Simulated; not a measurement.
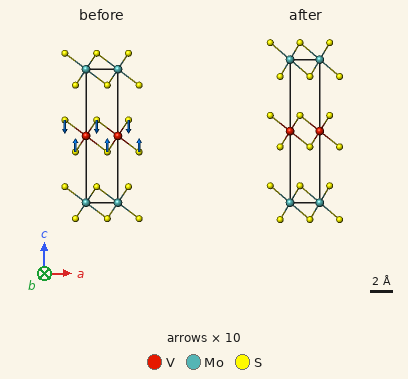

The structure of solid VMoS$_{4}$ (a generated structure, set up in P-3m1) (coarse preliminary run) before (left) and after (right) a relaxation, at one scale. The blue arrows give the displacements (the part carried along by the change of the cell is left out), magnified 10 times.

Style: ball-and-stick. Shown: the cell of the calculation, along the b axis.

Theory: DFT PBE, scalar-relativistic, plane waves, PAW. Settings: plane-wave cutoff 420 eV; k-point mesh 6 × 6 × 2; occupations gaussian; smearing width 0.1 eV; collinear spin; cell and atoms relaxed; force threshold 0.04 eV/Å; at most 70 steps.

> Describe what moved and what it gained.

After 5 accepted moves (6 points after the start) the energy has fallen by 104 meV per atom. The largest force component goes from 1.3 to 0.018 eV/Å. The pressure goes from −8.62 to 0.10 GPa. The SCF was repeated once at an unchanged geometry on a basis and grid sized afresh for the cell, which shifted the energy by less than 0.05 meV per atom at most. The largest moves relative to the cell, 0.13 Å, are those of S atoms. V and Mo stay in place. The drawn cell changes as follows: a = b 3.425 → 3.197 Å (−6.7 %), c 12.430 → 13.328 Å (+7.2 %); the volume changes by −6.6 %. Some distances before and after: S–V 2.475 → 2.356 Å, Mo–S 2.475 → 2.427 Å. Among the angles between lasting bonds that change: S–Mo–S 92.4° → 97.6°, S–Mo–S 87.6° → 82.4°, Mo–S–Mo 87.6° → 82.4°. The space group stays P-3m1 (No. 164).

Limits of the set-up: without a dispersion correction the spacing of layers or molecules that only dispersion holds together is unreliable.

Time and hardware: the PBE cell relaxation behind this (6 atoms in its input) needed 3.7 min on one thread of Intel Xeon at 2.5 GHz (Skylake/Cascade Lake), with a peak memory of 0.5 GiB. Launch command: `dft run input.yaml --threads 1 --pin off --max-ram 2560MiB --backend cpu --events-out ev --progress --plain --runs-dir out`. The host was shared, and the program was a development build.
